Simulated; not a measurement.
## Run report: CH4Cl2Sn, molecular dynamics (part 3 of 4)

CH4Cl2Sn; RKS PBE0/def2-SVP. It belongs to a series of runs on one base structure; here: dynamics from the highest image of the converged band.

Geometry of the input (Å):
```
Sn -0.4138  0.0499  0.4247
H  0.8392  0.2632  1.6870
Cl 2.1848  -0.3743  0.7425
Cl -0.5569  1.7595  -1.2108
C  -1.0120  -1.7019  -0.6723
H  -0.7876  -2.5989  -0.0797
H  -2.0880  -1.6453  -0.8880
H  -0.4439  -1.7109  -1.6130
```

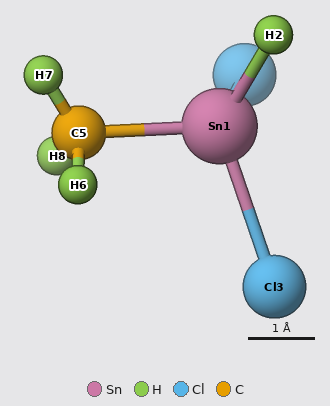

Figure 1. The geometry at step 65 of the log (ball-and-stick view, seen at a tilt; atoms are numbered from 1 in the order of the input).

Trajectory as extended XYZ, continued:
```
8
Properties=species:S:1:pos:R:3:forces:R:3 step=8 time_fs=4.0 energy=-31961.33947 temperature=214.2
Sn   -0.4169    0.0508    0.4234    0.2748  -0.4205   0.0267
H     0.7722    0.1734    1.7351   -0.0786   0.1774   0.0694
Cl    2.1932   -0.3676    0.7405   -0.1543  -0.0377  -0.0728
Cl   -0.5484    1.7616   -1.2082   -0.0215  -0.0414   0.0492
C    -1.0154   -1.7337   -0.6682   -0.9596   1.0064  -0.2660
H    -0.8391   -2.6487   -0.0999    0.4054  -0.1411  -0.0406
H    -2.1267   -1.6295   -0.8099    0.7967  -0.0778  -0.1388
H    -0.4781   -1.6212   -1.6350   -0.2628  -0.4653   0.3729
8
Properties=species:S:1:pos:R:3:forces:R:3 step=12 time_fs=6.0 energy=-31961.32071 temperature=189.8
Sn   -0.4183    0.0510    0.4227    0.4972  -0.6066   0.0524
H     0.7349    0.1370    1.7626   -0.1601   0.2484   0.0722
Cl    2.1972   -0.3643    0.7394   -0.2502  -0.0434  -0.1148
Cl   -0.5441    1.7626   -1.2068   -0.0353  -0.0530   0.0785
C    -1.0213   -1.7452   -0.6676   -0.2175   0.6862   0.5658
H    -0.8445   -2.6832   -0.1101    0.3958   0.3060  -0.2913
H    -2.1029   -1.6254   -0.7765   -0.2250  -0.0244  -0.3016
H    -0.5090   -1.5985   -1.6265   -0.0049  -0.5132  -0.0612
8
Properties=species:S:1:pos:R:3:forces:R:3 step=15 time_fs=7.5 energy=-31961.29661 temperature=159.2
Sn   -0.4193    0.0511    0.4222    0.7003  -0.7325   0.0582
H     0.7031    0.1159    1.7850   -0.2411   0.2951   0.0674
Cl    2.2001   -0.3618    0.7385   -0.3313  -0.0422  -0.1521
Cl   -0.5410    1.7634   -1.2056   -0.0478  -0.0594   0.1061
C    -1.0264   -1.7524   -0.6662    0.3480   0.5193   1.0070
H    -0.8387   -2.7027   -0.1244    0.3502   0.4730  -0.3272
H    -2.0882   -1.6232   -0.7586   -0.9731   0.0063  -0.3529
H    -0.5330   -1.5943   -1.6207    0.1948  -0.4596  -0.4065
8
Properties=species:S:1:pos:R:3:forces:R:3 step=19 time_fs=9.5 energy=-31961.31833 temperature=187.0
Sn   -0.4204    0.0510    0.4216    1.0083  -0.8851   0.0256
H     0.6523    0.0977    1.8172   -0.3701   0.3497   0.0668
Cl    2.2035   -0.3586    0.7372   -0.4539  -0.0336  -0.2131
Cl   -0.5368    1.7642   -1.2041   -0.0677  -0.0673   0.1528
C    -1.0323   -1.7604   -0.6616    0.1425   0.8361   0.7318
H    -0.8193   -2.7137   -0.1534    0.2850   0.2754  -0.0883
H    -2.0997   -1.6204   -0.7462   -0.7480  -0.1169  -0.2677
H    -0.5585   -1.6037   -1.6262    0.2040  -0.3583  -0.4080
8
Properties=species:S:1:pos:R:3:forces:R:3 step=23 time_fs=11.5 energy=-31961.36363 temperature=245.3
Sn   -0.4212    0.0506    0.4210    1.3549  -1.0202  -0.0637
H     0.5872    0.0929    1.8519   -0.5165   0.3962   0.0896
Cl    2.2064   -0.3554    0.7356   -0.6004  -0.0174  -0.2906
Cl   -0.5327    1.7651   -1.2023   -0.0923  -0.0744   0.2112
C    -1.0379   -1.7656   -0.6547   -0.6818   1.4133  -0.2038
H    -0.7890   -2.7148   -0.1854    0.2125  -0.1064   0.2691
H    -2.1369   -1.6225   -0.7437    0.3528  -0.3535  -0.0926
H    -0.5770   -1.6268   -1.6457   -0.0292  -0.2376   0.0809
8
Properties=species:S:1:pos:R:3:forces:R:3 step=27 time_fs=13.5 energy=-31961.41455 temperature=311.4
Sn   -0.4215    0.0498    0.4204    1.7444  -1.1315  -0.2006
H     0.5024    0.1032    1.8902   -0.6725   0.4351   0.1426
Cl    2.2087   -0.3523    0.7337   -0.7829   0.0056  -0.3836
Cl   -0.5288    1.7658   -1.2003   -0.1212  -0.0779   0.2775
C    -1.0455   -1.7664   -0.6485   -0.8968   1.3209  -0.7379
H    -0.7510   -2.7185   -0.2079    0.0370  -0.0455   0.4015
H    -2.1627   -1.6377   -0.7449    0.8677  -0.4653   0.0515
H    -0.5964   -1.6588   -1.6626   -0.1757  -0.0414   0.4490
8
Properties=species:S:1:pos:R:3:forces:R:3 step=31 time_fs=15.5 energy=-31961.53555 temperature=467.1
Sn   -0.4212    0.0487    0.4197    2.1685  -1.2158  -0.3559
H     0.3918    0.1301    1.9340   -0.8256   0.4630   0.2054
Cl    2.2101   -0.3491    0.7313   -1.0132   0.0357  -0.4790
Cl   -0.5249    1.7665   -1.1981   -0.1530  -0.0761   0.3437
C    -1.0558   -1.7632   -0.6444   -0.2274   0.5655  -0.4763
H    -0.7118   -2.7227   -0.2157   -0.2308   0.4235   0.3176
H    -2.1584   -1.6702   -0.7444    0.3583  -0.3950   0.1163
H    -0.6217   -1.6922   -1.6638   -0.0769   0.1993   0.3283
8
Properties=species:S:1:pos:R:3:forces:R:3 step=35 time_fs=17.5 energy=-31961.70315 temperature=683.4
Sn   -0.4203    0.0472    0.4189    2.5865  -1.2624  -0.4606
H     0.2496    0.1748    1.9855   -0.9561   0.4671   0.2095
Cl    2.2105   -0.3459    0.7285   -1.2920   0.0724  -0.5519
Cl   -0.5212    1.7670   -1.1954   -0.1836  -0.0716   0.3980
C    -1.0667   -1.7581   -0.6417    0.7230   0.0083   0.1434
H    -0.6811   -2.7114   -0.2112   -0.3691   0.6478   0.2734
H    -2.1421   -1.7175   -0.7396   -0.6751  -0.2519   0.1242
H    -0.6494   -1.7181   -1.6535    0.1664   0.3902  -0.1359
8
Properties=species:S:1:pos:R:3:forces:R:3 step=38 time_fs=19.0 energy=-31961.87702 temperature=907.6
Sn   -0.4190    0.0458    0.4182    2.8460  -1.2462  -0.4293
H     0.1193    0.2199    2.0293   -1.0159   0.4386   0.1057
Cl    2.2098   -0.3434    0.7260   -1.5190   0.1032  -0.5750
Cl   -0.5186    1.7674   -1.1931   -0.2004  -0.0675   0.4218
C    -1.0736   -1.7541   -0.6395    0.8060   0.0219   0.3686
H    -0.6668   -2.6874   -0.2007   -0.2869   0.4536   0.3363
H    -2.1439   -1.7597   -0.7329   -0.9093  -0.1590   0.1504
H    -0.6667   -1.7282   -1.6480    0.2795   0.4554  -0.3783
8
Properties=species:S:1:pos:R:3:forces:R:3 step=42 time_fs=21.0 energy=-31962.16731 temperature=1281.0
Sn   -0.4165    0.0436    0.4171    3.0109  -1.1017  -0.1471
H    -0.0884    0.2945    2.0900   -0.9854   0.3293  -0.2485
Cl    2.2074   -0.3400    0.7221   -1.8062   0.1440  -0.5520
Cl   -0.5153    1.7679   -1.1897   -0.2045  -0.0603   0.4208
C    -1.0809   -1.7487   -0.6357   -0.1474   0.3210   0.0433
H    -0.6564   -2.6423   -0.1751    0.0012  -0.0858   0.4611
H    -2.1729   -1.8207   -0.7186   -0.0594   0.0350   0.2191
H    -0.6809   -1.7266   -1.6524    0.1907   0.4184  -0.1967
8
Properties=species:S:1:pos:R:3:forces:R:3 step=46 time_fs=23.0 energy=-31962.40551 temperature=1587.9
Sn   -0.4130    0.0411    0.4160    2.8437  -0.7927   0.3640
H    -0.3332    0.3813    2.1406   -0.7468   0.1227  -0.7929
Cl    2.2031   -0.3365    0.7175   -2.0323   0.1793  -0.4743
Cl   -0.5122    1.7682   -1.1858   -0.1806  -0.0477   0.3822
C    -1.0886   -1.7423   -0.6318   -0.8579   0.2784  -0.3275
H    -0.6463   -2.5994   -0.1325    0.1714  -0.3160   0.3364
H    -2.2042   -1.8801   -0.6961    0.8254   0.3152   0.2221
H    -0.6881   -1.7094   -1.6634   -0.0228   0.2608   0.2900
8
Properties=species:S:1:pos:R:3:forces:R:3 step=50 time_fs=25.0 energy=-31962.55523 temperature=1780.7
Sn   -0.4087    0.0382    0.4150    2.3324  -0.3818   0.8753
H    -0.6058    0.4727    2.1610   -0.2829  -0.1447  -1.3049
Cl    2.1966   -0.3327    0.7125   -2.1802   0.2068  -0.3650
Cl   -0.5093    1.7686   -1.1815   -0.1330  -0.0287   0.3177
C    -1.0988   -1.7351   -0.6287   -0.4509  -0.1963   0.0234
H    -0.6306   -2.5669   -0.0783    0.0419  -0.0085  -0.1684
H    -2.2068   -1.9277   -0.6654    0.7844   0.4979   0.1405
H    -0.6958   -1.6824   -1.6642   -0.1117   0.0553   0.4814
8
Properties=species:S:1:pos:R:3:forces:R:3 step=54 time_fs=27.0 energy=-31962.59114 temperature=1827.0
Sn   -0.4035    0.0353    0.4143    1.6203   0.0300   1.1728
H    -0.8889    0.5585    2.1321    0.2996  -0.3992  -1.5740
Cl    2.1877   -0.3288    0.7071   -2.2555   0.2257  -0.2506
Cl   -0.5066    1.7688   -1.1769   -0.0722  -0.0070   0.2410
C    -1.1102   -1.7285   -0.6255    0.6913  -0.4301   0.8428
H    -0.6134   -2.5349   -0.0305   -0.1146   0.2386  -0.6529
H    -2.1822   -1.9569   -0.6293   -0.1510   0.4544   0.0464
H    -0.7072   -1.6531   -1.6482   -0.0179  -0.1124   0.1744
8
Properties=species:S:1:pos:R:3:forces:R:3 step=58 time_fs=29.0 energy=-31962.53356 temperature=1753.4
Sn   -0.3979    0.0324    0.4140    0.8922   0.3853   1.1960
H    -1.1607    0.6293    2.0439    0.8555  -0.5826  -1.5383
Cl    2.1763   -0.3246    0.7014   -2.2689   0.2362  -0.1455
Cl   -0.5039    1.7691   -1.1720   -0.0065   0.0138   0.1607
C    -1.1194   -1.7231   -0.6196    1.4618  -0.1780   1.3629
H    -0.5998   -2.4953   -0.0064   -0.0442   0.0072  -0.7280
H    -2.1633   -1.9691   -0.5913   -0.9972   0.3236   0.0002
H    -0.7192   -1.6279   -1.6260    0.1072  -0.2055  -0.3080
8
Properties=species:S:1:pos:R:3:forces:R:3 step=62 time_fs=31.0 energy=-31962.48506 temperature=1690.7
Sn   -0.3919    0.0296    0.4140    0.2826   0.6591   0.9850
H    -1.4001    0.6781    1.8976    1.2809  -0.6702  -1.2401
Cl    2.1625   -0.3201    0.6956   -2.2303   0.2407  -0.0507
Cl   -0.5012    1.7694   -1.1669    0.0610   0.0346   0.0775
C    -1.1244   -1.7183   -0.6095    0.8748   0.1865   1.0669
H    -0.5873   -2.4566   -0.0088    0.2250  -0.6007  -0.3934
H    -2.1782   -1.9681   -0.5533   -0.5278   0.4066  -0.0485
H    -0.7278   -1.6104   -1.6144    0.0339  -0.2566  -0.3968
8
Properties=species:S:1:pos:R:3:forces:R:3 step=65 time_fs=32.5 energy=-31962.45165 temperature=1647.7
Sn   -0.3874    0.0276    0.4143   -0.0493   0.7861   0.7064
H    -1.5484    0.6981    1.7562    1.4735  -0.6677  -0.8821
Cl    2.1506   -0.3166    0.6911   -2.1731   0.2422   0.0157
Cl   -0.4992    1.7697   -1.1631    0.1135   0.0529   0.0107
C    -1.1261   -1.7144   -0.5997    0.1703   0.3031   0.5321
H    -0.5730   -2.4412   -0.0214    0.3345  -0.9527  -0.1470
H    -2.2035   -1.9574   -0.5260    0.2837   0.5151  -0.0978
H    -0.7332   -1.6036   -1.6153   -0.1531  -0.2790  -0.1380
8
Properties=species:S:1:pos:R:3:forces:R:3 step=69 time_fs=34.5 energy=-31962.41159 temperature=1596.1
Sn   -0.3814    0.0252    0.4148   -0.2757   0.8122   0.2144
H    -1.6969    0.7027    1.5400    1.5119  -0.5656  -0.2698
Cl    2.1326   -0.3117    0.6852   -2.0647   0.2439   0.1006
Cl   -0.4963    1.7701   -1.1579    0.1880   0.0858  -0.0888
C    -1.1279   -1.7084   -0.5852    0.1429  -0.0289   0.1289
H    -0.5441   -2.4515   -0.0436    0.0081  -0.7749  -0.2060
H    -2.2264   -1.9261   -0.4928    0.8624   0.4780  -0.1113
H    -0.7463   -1.6038   -1.6198   -0.3727  -0.2504   0.2319
8
Properties=species:S:1:pos:R:3:forces:R:3 step=73 time_fs=36.5 energy=-31962.36087 temperature=1530.3
Sn   -0.3754    0.0230    0.4154   -0.2001   0.6637  -0.3524
H    -1.7884    0.6861    1.3136    1.2448  -0.3428   0.4336
Cl    2.1123   -0.3065    0.6795   -1.9198   0.2464   0.1836
Cl   -0.4933    1.7705   -1.1528    0.2667   0.1333  -0.2031
C    -1.1290   -1.7026   -0.5701    1.1266  -0.6646   0.1341
H    -0.5157   -2.4900   -0.0742   -0.5992  -0.1345  -0.4225
H    -2.2193   -1.8771   -0.4635    0.4751   0.2313  -0.0159
H    -0.7730   -1.6133   -1.6166   -0.3941  -0.1328   0.2427
8
Properties=species:S:1:pos:R:3:forces:R:3 step=77 time_fs=38.5 energy=-31962.23403 temperature=1367.1
Sn   -0.3695    0.0211    0.4159    0.1681   0.3904  -0.8799
H    -1.8332    0.6566    1.1038    0.6829  -0.0259   1.1063
Cl    2.0900   -0.3010    0.6739   -1.7307   0.2488   0.2658
Cl   -0.4899    1.7712   -1.1480    0.3435   0.1967  -0.3280
C    -1.1265   -1.6989   -0.5546    2.0849  -1.0502   0.1180
H    -0.5093   -2.5345   -0.1200   -0.8840   0.2388  -0.3356
H    -2.1958   -1.8194   -0.4346   -0.4220  -0.0406   0.1606
H    -0.8143   -1.6277   -1.6052   -0.2428   0.0421  -0.1071
8
Properties=species:S:1:pos:R:3:forces:R:3 step=81 time_fs=40.5 energy=-31962.07520 temperature=1162.7
Sn   -0.3636    0.0193    0.4161    0.6135   0.1197  -1.2227
H    -1.8521    0.6261    0.9358    0.0466   0.2752   1.5822
Cl    2.0658   -0.2953    0.6686   -1.4844   0.2488   0.3466
Cl   -0.4862    1.7720   -1.1435    0.4077   0.2657  -0.4469
C    -1.1176   -1.6984   -0.5389    1.7106  -0.9811  -0.1753
H    -0.5350   -2.5718   -0.1777   -0.6363   0.0193   0.0597
H    -2.1859   -1.7627   -0.3998   -0.5656  -0.1582   0.2506
H    -0.8649   -1.6405   -1.5978   -0.0921   0.2106  -0.3942
8
Properties=species:S:1:pos:R:3:forces:R:3 step=85 time_fs=42.5 energy=-31961.95262 temperature=1004.8
Sn   -0.3574    0.0175    0.4159    0.7442   0.0076  -1.3160
H    -1.8682    0.6056    0.8274   -0.2707   0.4024   1.7646
Cl    2.0400   -0.2893    0.6637   -1.1701   0.2427   0.4238
Cl   -0.4821    1.7731   -1.1395    0.4482   0.3177  -0.5342
C    -1.1035   -1.7010   -0.5237    0.1700  -0.5551  -0.7747
H    -0.5843   -2.6094   -0.2330   -0.1401  -0.5117   0.4574
H    -2.1945   -1.7118   -0.3560    0.2541  -0.2134   0.1522
H    -0.9193   -1.6455   -1.6038   -0.0357   0.3098  -0.1731
8
Properties=species:S:1:pos:R:3:forces:R:3 step=88 time_fs=44.0 energy=-31961.90592 temperature=944.8
Sn   -0.3527    0.0162    0.4155    0.5028   0.0621  -1.2649
H    -1.8862    0.5999    0.7900   -0.1711   0.3457   1.7343
Cl    2.0197   -0.2847    0.6603   -0.8863   0.2319   0.4783
Cl   -0.4787    1.7742   -1.1369    0.4580   0.3325  -0.5658
C    -1.0923   -1.7042   -0.5139   -0.6960  -0.4887  -1.1629
H    -0.6261   -2.6487   -0.2642    0.0325  -0.5271   0.5340
H    -2.1967   -1.6790   -0.3191    0.7497  -0.2731   0.0400
H    -0.9611   -1.6417   -1.6131    0.0104   0.3167   0.2070
8
Properties=species:S:1:pos:R:3:forces:R:3 step=92 time_fs=46.0 energy=-31961.92446 temperature=968.3
Sn   -0.3462    0.0145    0.4146   -0.1379   0.2412  -1.1256
H    -1.9142    0.6032    0.7975    0.2639   0.1412   1.5525
Cl    1.9920   -0.2782    0.6563   -0.4420   0.2076   0.5480
Cl   -0.4737    1.7760   -1.1339    0.4401   0.3152  -0.5606
C    -1.0793   -1.7101   -0.5041   -0.9204  -1.0570  -1.2756
H    -0.6814   -2.7157   -0.2886   -0.0246   0.2338   0.3730
H    -2.1753   -1.6445   -0.2687    0.6862  -0.3278  -0.0273
H    -1.0161   -1.6263   -1.6176    0.1346   0.2459   0.5155
8
Properties=species:S:1:pos:R:3:forces:R:3 step=96 time_fs=48.0 energy=-31961.98167 temperature=1042.0
Sn   -0.3398    0.0128    0.4133   -0.8805   0.4047  -0.9627
H    -1.9321    0.6119    0.8643    0.7538  -0.0867   1.2747
Cl    1.9637   -0.2715    0.6528    0.0782   0.1723   0.6166
Cl   -0.4682    1.7780   -1.1316    0.3877   0.2641  -0.5153
C    -1.0690   -1.7193   -0.4982   -0.5634  -1.5274  -0.9786
H    -0.7372   -2.7740   -0.2987    0.0387   0.9409   0.1901
H    -2.1299   -1.6223   -0.2189   -0.0768  -0.3019   0.0539
H    -1.0659   -1.6016   -1.6040    0.2623   0.1340   0.3212
8
Properties=species:S:1:pos:R:3:forces:R:3 step=100 time_fs=50.0 energy=-31962.05865 temperature=1141.3
Sn   -0.3336    0.0113    0.4117   -1.5659   0.4696  -0.7917
H    -1.9215    0.6174    0.9796    1.1084  -0.2552   0.9439
Cl    1.9356   -0.2647    0.6500    0.6719   0.1255   0.6835
Cl   -0.4623    1.7804   -1.1298    0.3061   0.1951  -0.4494
C    -1.0606   -1.7332   -0.4954   -0.4417  -1.1288  -0.4537
H    -0.7907   -2.7990   -0.3012    0.3633   0.7989   0.1211
H    -2.0871   -1.6115   -0.1670   -0.7386  -0.2321   0.1322
H    -1.1059   -1.5718   -1.5792    0.2966   0.0269  -0.1859
8
Properties=species:S:1:pos:R:3:forces:R:3 step=104 time_fs=52.0 energy=-31962.15977 temperature=1271.5
Sn   -0.3280    0.0099    0.4099   -2.1513   0.4357  -0.6118
H    -1.8690    0.6134    1.1310    1.2713  -0.3373   0.5948
Cl    1.9082   -0.2577    0.6480    1.3271   0.0649   0.7436
Cl   -0.4560    1.7830   -1.1285    0.2038   0.1227  -0.3749
C    -1.0539   -1.7505   -0.4941   -1.1555   0.2111  -0.0044
H    -0.8300   -2.7959   -0.2987    0.7774  -0.1359   0.1611
H    -2.0697   -1.6099   -0.1110   -0.5136  -0.2451  -0.0848
H    -1.1349   -1.5410   -1.5606    0.2409  -0.1161  -0.4237
8
Properties=species:S:1:pos:R:3:forces:R:3 step=108 time_fs=54.0 energy=-31962.26486 temperature=1407.2
Sn   -0.3231    0.0087    0.4078   -2.6213   0.3441  -0.4371
H    -1.7684    0.5968    1.3053    1.2411  -0.3367   0.2629
Cl    1.8822   -0.2506    0.6468    2.0222  -0.0126   0.7902
Cl   -0.4496    1.7857   -1.1276    0.0904   0.0588  -0.2954
C    -1.0510   -1.7671   -0.4929   -1.9826   1.3600   0.1490
H    -0.8401   -2.7971   -0.2901    0.9798  -0.7269   0.1500
H    -2.0708   -1.6179   -0.0588    0.0873  -0.3364  -0.4697
H    -1.1547   -1.5150   -1.5565    0.1831  -0.3503  -0.1500
8
Properties=species:S:1:pos:R:3:forces:R:3 step=112 time_fs=56.0 energy=-31962.40140 temperature=1582.9
Sn   -0.3190    0.0076    0.4056   -2.9816   0.2381  -0.2919
H    -1.6209    0.5674    1.4898    1.0512  -0.2751  -0.0241
Cl    1.8585   -0.2436    0.6464    2.7308  -0.1071   0.8157
Cl   -0.4430    1.7885   -1.1270   -0.0234   0.0121  -0.2110
C    -1.0541   -1.7798   -0.4913   -1.9862   1.0717   0.2633
H    -0.8140   -2.8215   -0.2766    0.7974   0.0157  -0.0715
H    -2.0699   -1.6386   -0.0239    0.2674  -0.3973  -0.6524
H    -1.1674   -1.5023   -1.5580    0.1445  -0.5580   0.1719
8
Properties=species:S:1:pos:R:3:forces:R:3 step=115 time_fs=57.5 energy=-31962.49647 temperature=1705.4
Sn   -0.3166    0.0068    0.4039   -3.2147   0.1657  -0.1983
H    -1.4834    0.5383    1.6281    0.8487  -0.2102  -0.2143
Cl    1.8425   -0.2384    0.6467    3.2516  -0.1883   0.8143
Cl   -0.4381    1.7906   -1.1267   -0.1028  -0.0101  -0.1461
C    -1.0607   -1.7870   -0.4895   -1.4169   0.4224   0.3604
H    -0.7740   -2.8413   -0.2677    0.5194   0.8170  -0.2453
H    -2.0632   -1.6640   -0.0136    0.0047  -0.3968  -0.5593
H    -1.1732   -1.5063   -1.5558    0.1100  -0.5996   0.1887
8
Properties=species:S:1:pos:R:3:forces:R:3 step=119 time_fs=59.5 energy=-31962.58658 temperature=1821.6
Sn   -0.3142    0.0058    0.4016   -3.5354   0.0972  -0.0400
H    -1.2725    0.4928    1.8047    0.5610  -0.1306  -0.4814
Cl    1.8245   -0.2316    0.6479    3.8994  -0.3077   0.7735
Cl   -0.4317    1.7934   -1.1265   -0.1926  -0.0244  -0.0621
C    -1.0731   -1.7955   -0.4861   -0.3823  -0.0107   0.3987
H    -0.7042   -2.8395   -0.2640    0.2119   1.2309  -0.2795
H    -2.0564   -1.7111   -0.0173   -0.6149  -0.3729  -0.2260
H    -1.1774   -1.5311   -1.5476    0.0528  -0.4818  -0.0833
```

Timing: the PBE0/def2-SVP dynamics run behind this (8 atoms in its input) needed 9.1 min on 2 threads of Arm Neoverse V1, with a peak memory of 0.22 GiB. Command: `dft run input.yaml --threads 2 --pin off --max-ram 3072MiB --backend cpu --events-out ev --progress --plain --runs-dir out`. The host was shared with other jobs. The program was a development build.
